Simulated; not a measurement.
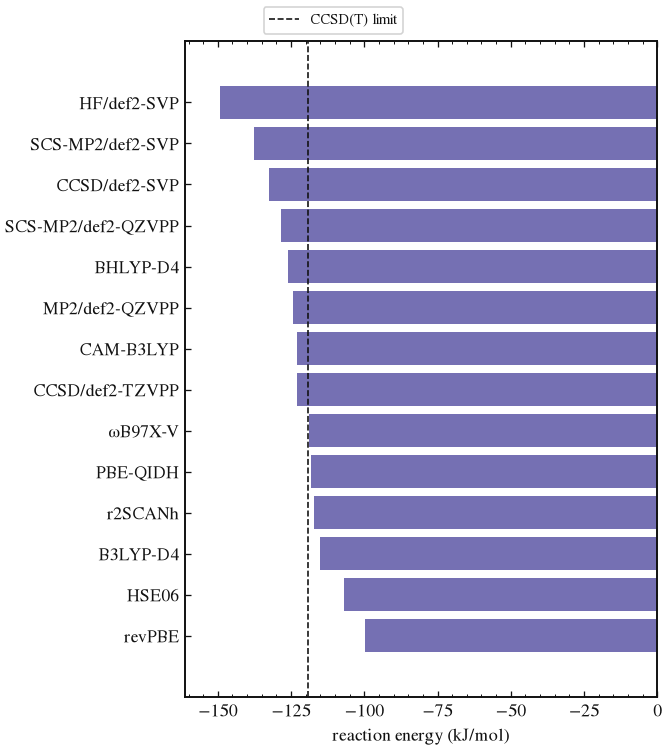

Electronic reaction energy of C₂H₇BZn (C[B](C)[ZnH]) + SiH₃OF (O[SiH2]F) → ZnSiH₃OF (F[SiH2][O][ZnH]) + C₂H₇B (CBC) (SMILES in brackets) at several levels (functionals in def2-TZVPP unless a basis is named), isolated molecules at PBE0-D4 triple-zeta geometries, minima by their frequencies, no zero-point or thermal terms. The line is frozen-core CCSD(T) at the basis limit (MP2 extrapolated from triple and quadruple zeta, plus CCSD(T) less MP2 in a smaller set). Choice of cores on heavy atoms: Zn/Cu 3s3p. PBE-QIDH holds a correlation term that converges slowly with the basis, so part of the distance to the limit is basis error. No dispersion term is added to CAM-B3LYP, PBE-QIDH, r2SCANh, HSE06 and revPBE. The distance of HF/def2-SVP, SCS-MP2/def2-SVP, CCSD/def2-SVP, SCS-MP2/def2-QZVPP, MP2/def2-QZVPP and CCSD/def2-TZVPP to the limit includes basis error.

Which level comes closest to the line (CCSD(T) limit), and which misses most?

Closest ωB97X-V (−119.0 kJ/mol), against −119.3 kJ/mol; farthest HF/def2-SVP (−149.4 kJ/mol).

What do zero-point energy and temperature add?

Zero-point change −1.6 kJ/mol; at 298.15 K and 1 bar the CCSD(T) limit plus thermal terms gives an enthalpy of reaction of −121.5 and a free energy of −118.6 kJ/mol (harmonic PBE0-D4 modes, ideal gas).

Note: no scalar relativity up to krypton; one conformer of each flexible molecule.
